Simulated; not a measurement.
```xyz
8

F     1.0445   -0.0254    1.7341
N     1.2548   -0.5172   -1.0182
O    -0.4521    1.2776    0.0402
Si    1.0456    0.6081    0.2309
H     0.5113   -1.1316   -1.3258
H     2.1770    1.5645    0.2178
H     2.1684   -0.8077   -1.3406
H    -0.8878    1.5580    0.8502
```

Geometry: PBE0-D3(BJ)/def2-SVP.

These are results of isolated molecule in a Gaussian basis; Kohn-Sham density functional theory, functional PBE0, not measurements.

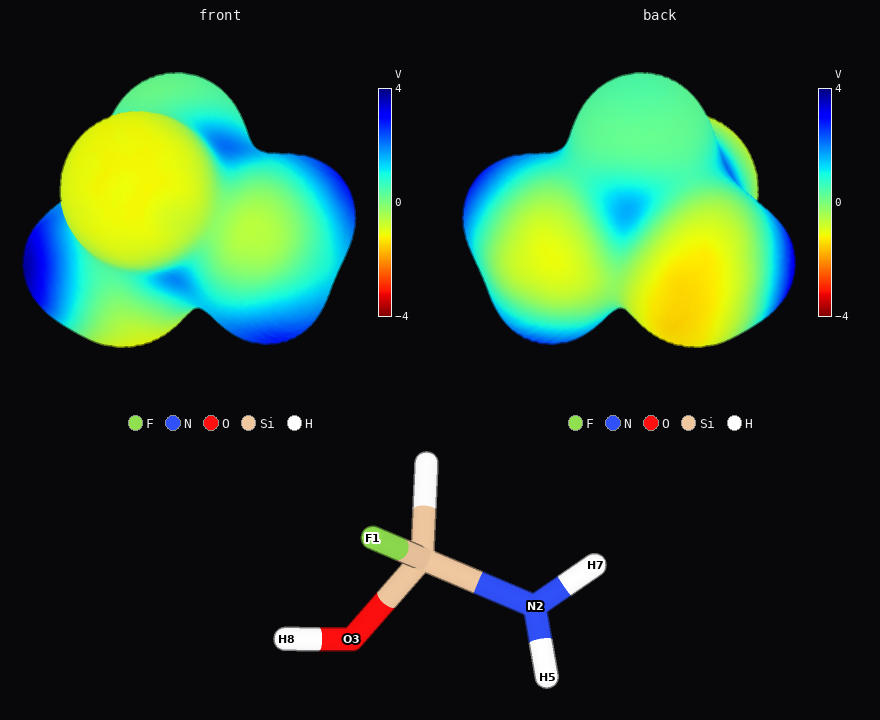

FH4NOSi. The electrostatic potential painted on the density surface at 0.004 e/bohr³, seen from the front and from behind; red is negative and blue positive. The bare structure is drawn below in the same view.

Which sites attract a positive test charge, and which a negative one?

A positive charge is drawn to the negative regions and a negative charge to the positive ones. The most negative region (about −1.5 V, or −35 kcal/mol for a unit charge) lies over O3, the most positive (about +3.6 V, or +83 kcal/mol for a unit charge) over H8. O3 is a likely acceptor of a hydrogen bond.

Timing: the run behind this (8 atoms in its input) took 4.5 s of wall time on 2 threads of Arm Neoverse V1. Launch command: `dft run input.yaml --threads 2 --pin off --max-ram 4350MiB --events-out events.jsonl --progress --plain --runs-dir runs`. The host was shared, so the time is rough. The program was a development build.
